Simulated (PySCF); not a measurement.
Si$_{2}$NH$_{7}$: geometry relaxation

Si$_{2}$NH$_{7}$, computed with PBE0-D3(BJ)/def2-SVP geometry optimisation, gas phase (PySCF 2.14.0).

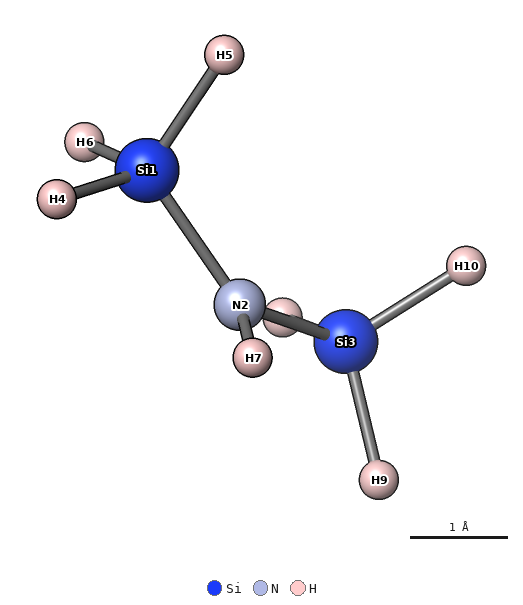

*The structure as given in the input (ball-and-stick view, seen at a tilt; atoms are numbered from 1 in the order of the input).*

### The input
```
{"job": {"xc": "PBE0", "basis": "def2-SVP", "d3": "d3bj", "grid": 2, "kind": "geom", "shake": 0.01}, "charge": 0, "multiplicity": 1}
Si    -1.514962     0.062004    -0.304068
N     -0.073798    -0.346413     0.503438
Si     1.547150     0.012951     0.052861
H     -2.553338    -0.709611     0.319027
H     -1.845027     1.510735    -0.182442
H     -1.357144    -0.239350    -1.721098
H     -0.178726    -0.609277     1.469919
H      1.727826    -0.325202    -1.355142
H      2.398917    -0.812434     0.948316
H      1.890652     1.431013     0.270662
```

The first line tells a small driver script what to run in PySCF; the rest is the geometry in Å.

Launched with:
```bash
OMP_NUM_THREADS=1 python <driver script> task.json out
```

### What the program printed
```
step   0  E = -637.43042256  max force = 0.019566
step   1  E = -637.43492349  max force = 0.004025
step   2  E = -637.43507906  max force = 0.001875
step   3  E = -637.43512415  max force = 0.000891
step   4  E = -637.43516539  max force = 0.001353
step   5  E = -637.43531134  max force = 0.003590
step   6  E = -637.43541614  max force = 0.003249
step   7  E = -637.43551511  max force = 0.001160
step   8  E = -637.43556247  max force = 0.000772
step   9  E = -637.43558296  max force = 0.000896
step  10  E = -637.43559623  max force = 0.000609
step  11  E = -637.43560221  max force = 0.000296
optimisation converged
```

### Trajectory as extended XYZ (Å, eV, eV/Å), 12 frames, from step=0 to step=11
```
10
Properties=species:S:1:pos:R:3:forces:R:3 step=0 energy=-17345.36529
Si   -1.5150    0.0620   -0.3041   -0.0185   0.8563  -0.1355
N    -0.0738   -0.3464    0.5034    0.4762  -0.2606   0.2697
Si    1.5472    0.0129    0.0529    0.1546  -0.1366   0.5819
H    -2.5533   -0.7096    0.3190   -1.0061  -0.5947   0.3565
H    -1.8450    1.5107   -0.1824   -0.1650   0.1768  -0.0500
H    -1.3571   -0.2394   -1.7211   -0.0096  -0.1638  -0.7176
H    -0.1787   -0.6093    1.4699   -0.0787  -0.1248   0.3964
H     1.7278   -0.3252   -1.3551    0.1712  -0.1112  -0.6346
H     2.3989   -0.8124    0.9483    0.2581  -0.0701  -0.0268
H     1.8906    1.4310    0.2707    0.2178   0.4286  -0.0399
10
Properties=species:S:1:pos:R:3:forces:R:3 step=1 energy=-17345.48777
Si   -1.5425    0.0705   -0.3095   -0.1423   0.1209  -0.2070
N    -0.0680   -0.3234    0.5180    0.0890  -0.0682   0.2033
Si    1.5824   -0.0009    0.0689    0.1495   0.0960  -0.1263
H    -2.6564   -0.7358    0.2633   -0.0228  -0.0742   0.0673
H    -1.9417    1.5144   -0.2044    0.0380  -0.0333   0.0032
H    -1.3925   -0.2485   -1.7625    0.0422   0.0196   0.0238
H    -0.1891   -0.5820    1.4947   -0.0069   0.0134  -0.0228
H     1.7781   -0.3295   -1.3774   -0.0501  -0.0064   0.0334
H     2.4917   -0.8427    0.9062   -0.0638  -0.0054   0.0049
H     1.9972    1.4325    0.2495   -0.0327  -0.0623   0.0202
10
Properties=species:S:1:pos:R:3:forces:R:3 step=2 energy=-17345.49200
Si   -1.5312    0.0722   -0.3113   -0.0964  -0.0151  -0.0237
N    -0.0693   -0.3300    0.5423    0.0240   0.0084   0.0376
Si    1.5715    0.0032    0.0638    0.0645  -0.0123  -0.0055
H    -2.6509   -0.7407    0.2520    0.0007  -0.0090   0.0033
H    -1.9210    1.5163   -0.2092    0.0038  -0.0008   0.0000
H    -1.3475   -0.2443   -1.7597    0.0237   0.0124   0.0046
H    -0.1908   -0.5863    1.5190   -0.0031   0.0231  -0.0267
H     1.7329   -0.3288   -1.3837   -0.0228   0.0040   0.0002
H     2.4847   -0.8413    0.8905    0.0053  -0.0068   0.0018
H     1.9808    1.4344    0.2431    0.0002  -0.0039   0.0084
10
Properties=species:S:1:pos:R:3:forces:R:3 step=3 energy=-17345.49323
Si   -1.5371    0.0723   -0.3121    0.0119  -0.0458   0.0107
N    -0.0683   -0.3181    0.5409   -0.0053   0.0304  -0.0013
Si    1.5768    0.0038    0.0642   -0.0284  -0.0376  -0.0050
H    -2.6476   -0.7540    0.2532    0.0132   0.0115  -0.0140
H    -1.9365    1.5131   -0.2104   -0.0126   0.0045   0.0056
H    -1.3413   -0.2406   -1.7591    0.0005   0.0074  -0.0077
H    -0.1906   -0.5721    1.5172   -0.0050   0.0149   0.0179
H     1.7260   -0.3280   -1.3840    0.0027   0.0082  -0.0111
H     2.4809   -0.8520    0.8895    0.0112  -0.0032  -0.0031
H     1.9970    1.4302    0.2474    0.0119   0.0097   0.0081
10
Properties=species:S:1:pos:R:3:forces:R:3 step=4 energy=-17345.49435
Si   -1.5392    0.0713   -0.3125    0.0696  -0.0434   0.0221
N    -0.0686   -0.3053    0.5463   -0.0182   0.0372  -0.0225
Si    1.5783    0.0029    0.0644   -0.0595  -0.0408   0.0009
H    -2.6421   -0.7677    0.2479    0.0035   0.0099  -0.0175
H    -1.9540    1.5079   -0.2120   -0.0155   0.0016   0.0094
H    -1.3285   -0.2362   -1.7586   -0.0094   0.0029  -0.0066
H    -0.1922   -0.5530    1.5239   -0.0011   0.0171   0.0242
H     1.7128   -0.3249   -1.3863    0.0110   0.0096  -0.0070
H     2.4785   -0.8647    0.8823    0.0087  -0.0007  -0.0094
H     2.0142    1.4242    0.2516    0.0109   0.0066   0.0065
10
Properties=species:S:1:pos:R:3:forces:R:3 step=5 energy=-17345.49832
Si   -1.5428    0.0653   -0.3139    0.1846  -0.0093   0.0416
N    -0.0704   -0.2443    0.5730   -0.0536   0.0326  -0.0709
Si    1.5804   -0.0029    0.0648   -0.1002  -0.0251   0.0159
H    -2.6136   -0.8296    0.2179   -0.0269  -0.0048  -0.0247
H    -2.0326    1.4786   -0.2172   -0.0143  -0.0069   0.0214
H    -1.2711   -0.2167   -1.7551   -0.0315  -0.0155  -0.0013
H    -0.1986   -0.4562    1.5584    0.0133   0.0267   0.0331
H     1.6541   -0.3054   -1.3959    0.0282   0.0058   0.0043
H     2.4625   -0.9253    0.8434    0.0017  -0.0013  -0.0225
H     2.0911    1.3912    0.2715   -0.0014  -0.0022   0.0033
10
Properties=species:S:1:pos:R:3:forces:R:3 step=6 energy=-17345.50117
Si   -1.5424    0.0586   -0.3147    0.1671   0.0209   0.0346
N    -0.0716   -0.1870    0.5931   -0.0601   0.0081  -0.0670
Si    1.5800   -0.0093    0.0653   -0.0697  -0.0022   0.0156
H    -2.5848   -0.8841    0.1901   -0.0322  -0.0153  -0.0247
H    -2.0999    1.4466   -0.2181   -0.0052  -0.0080   0.0242
H    -1.2292   -0.2012   -1.7514   -0.0325  -0.0241   0.0026
H    -0.2016   -0.3594    1.5862    0.0192   0.0315   0.0260
H     1.6115   -0.2841   -1.4023    0.0281  -0.0019   0.0094
H     2.4408   -0.9817    0.8071   -0.0025  -0.0039  -0.0244
H     2.1561    1.3562    0.2917   -0.0122  -0.0049   0.0038
10
Properties=species:S:1:pos:R:3:forces:R:3 step=7 energy=-17345.50386
Si   -1.5408    0.0504   -0.3150    0.0597   0.0339   0.0069
N    -0.0718   -0.1229    0.6063   -0.0410  -0.0245  -0.0203
Si    1.5796   -0.0172    0.0657   -0.0029   0.0177   0.0024
H    -2.5518   -0.9415    0.1620   -0.0165  -0.0174  -0.0160
H    -2.1680    1.4077   -0.2117    0.0066  -0.0038   0.0172
H    -1.2011   -0.1890   -1.7487   -0.0155  -0.0193   0.0039
H    -0.2007   -0.2431    1.6078    0.0156   0.0317   0.0088
H     1.5836   -0.2602   -1.4072    0.0137  -0.0080   0.0077
H     2.4097   -1.0438    0.7690   -0.0034  -0.0065  -0.0165
H     2.2205    1.3142    0.3187   -0.0161  -0.0037   0.0058
10
Properties=species:S:1:pos:R:3:forces:R:3 step=8 energy=-17345.50515
Si   -1.5402    0.0441   -0.3150   -0.0239   0.0186  -0.0087
N    -0.0717   -0.0772    0.6107   -0.0091  -0.0397   0.0116
Si    1.5798   -0.0236    0.0657    0.0272   0.0165  -0.0042
H    -2.5274   -0.9825    0.1426    0.0009  -0.0076  -0.0059
H    -2.2118    1.3788   -0.2014    0.0082   0.0007   0.0059
H    -1.1898   -0.1836   -1.7475    0.0011  -0.0053   0.0013
H    -0.1975   -0.1507    1.6175    0.0057   0.0279  -0.0011
H     1.5734   -0.2446   -1.4100   -0.0003  -0.0058   0.0017
H     2.3839   -1.0886    0.7421   -0.0009  -0.0047  -0.0064
H     2.2604    1.2825    0.3422   -0.0089  -0.0005   0.0057
10
Properties=species:S:1:pos:R:3:forces:R:3 step=9 energy=-17345.50571
Si   -1.5404    0.0384   -0.3149   -0.0461   0.0003  -0.0101
N    -0.0717   -0.0408    0.6136    0.0111  -0.0365   0.0170
Si    1.5798   -0.0295    0.0659    0.0231   0.0072  -0.0039
H    -2.5053   -1.0171    0.1273    0.0074   0.0014   0.0001
H    -2.2460    1.3542   -0.1924    0.0055   0.0025  -0.0004
H    -1.1791   -0.1779   -1.7461    0.0056   0.0046  -0.0013
H    -0.1948   -0.0700    1.6231   -0.0020   0.0223  -0.0035
H     1.5641   -0.2326   -1.4120   -0.0040  -0.0014  -0.0019
H     2.3614   -1.1252    0.7198    0.0018  -0.0016  -0.0003
H     2.2911    1.2551    0.3626   -0.0024   0.0013   0.0043
10
Properties=species:S:1:pos:R:3:forces:R:3 step=10 energy=-17345.50607
Si   -1.5416    0.0319   -0.3149   -0.0313  -0.0090  -0.0079
N    -0.0714   -0.0072    0.6141    0.0188  -0.0255   0.0143
Si    1.5803   -0.0362    0.0664    0.0061   0.0001  -0.0035
H    -2.4829   -1.0501    0.1148    0.0067   0.0050   0.0034
H    -2.2779    1.3296   -0.1829    0.0020   0.0026  -0.0027
H    -1.1711   -0.1709   -1.7455    0.0041   0.0084  -0.0024
H    -0.1926    0.0111    1.6241   -0.0063   0.0144  -0.0030
H     1.5576   -0.2219   -1.4134   -0.0031   0.0019  -0.0028
H     2.3397   -1.1593    0.7006    0.0019   0.0007   0.0025
H     2.3189    1.2276    0.3835    0.0011   0.0015   0.0022
10
Properties=species:S:1:pos:R:3:forces:R:3 step=11 energy=-17345.50624
Si   -1.5424    0.0270   -0.3152   -0.0062  -0.0050  -0.0021
N    -0.0712    0.0124    0.6140    0.0127  -0.0152   0.0038
Si    1.5805   -0.0413    0.0672   -0.0056  -0.0005  -0.0006
H    -2.4684   -1.0708    0.1076    0.0026   0.0033   0.0026
H    -2.2963    1.3136   -0.1768   -0.0010   0.0009  -0.0021
H    -1.1663   -0.1651   -1.7459    0.0005   0.0053  -0.0013
H    -0.1921    0.0644    1.6230   -0.0053   0.0071  -0.0009
H     1.5540   -0.2155   -1.4140   -0.0006   0.0022  -0.0011
H     2.3267   -1.1800    0.6896    0.0005   0.0014   0.0019
H     2.3346    1.2099    0.3973    0.0023   0.0005   0.0000
```

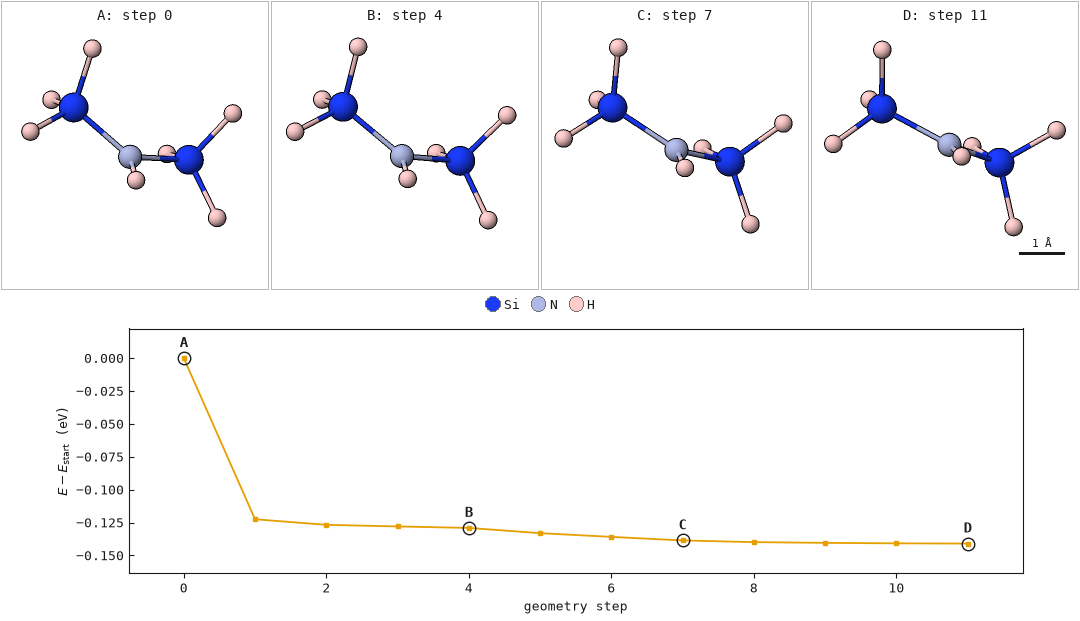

*Frames of the relaxation (ball-and-stick view, seen at a tilt) above the curves, on which the letters mark them (steps are counted from 0).*

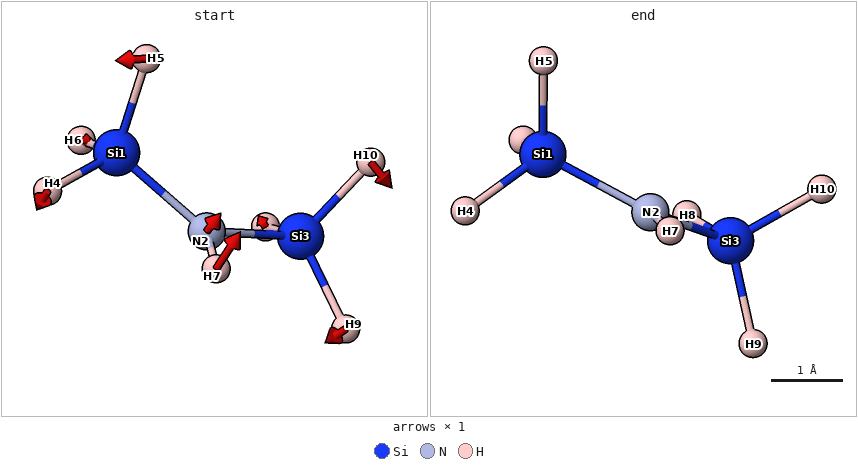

*Before (left) and after (right) the relaxation, at one scale (ball-and-stick view, seen at a tilt). The red arrows give the displacements, at true length.*

After 11 geometry steps the energy has fallen by 0.141 eV. The largest force component goes from 1 to 0.015 eV/Å. The largest move after the best rigid fit is that of H7, 0.70 Å. By element the largest moves are H 0.70 Å, N 0.38 Å, Si 0.07 Å. Distances before and after: Si1–H4 1.436 → 1.497 Å, Si1–N2 1.702 → 1.740 Å, Si1–H6 1.457 → 1.492 Å, Si3–H10 1.475 → 1.498 Å. Among the angles that change: N2–Si3–H9 105.4° → 111.5°, N2–Si1–H4 106.1° → 111.5°, H4–Si1–H6 112.9° → 109.4°. (Atoms are counted from 1 in the order of the input.)

### Summary

```csv
quantity,value
outcome,converged
total energy,−637.435602 hartree
dipole moment,0.89 D
point group,Cs
hardware,"1 CPU thread, shared host"
wall time,58 s
peak memory,0.44 GiB
```

Hardware used: one thread of Arm Neoverse N1. The machine was shared with other jobs.
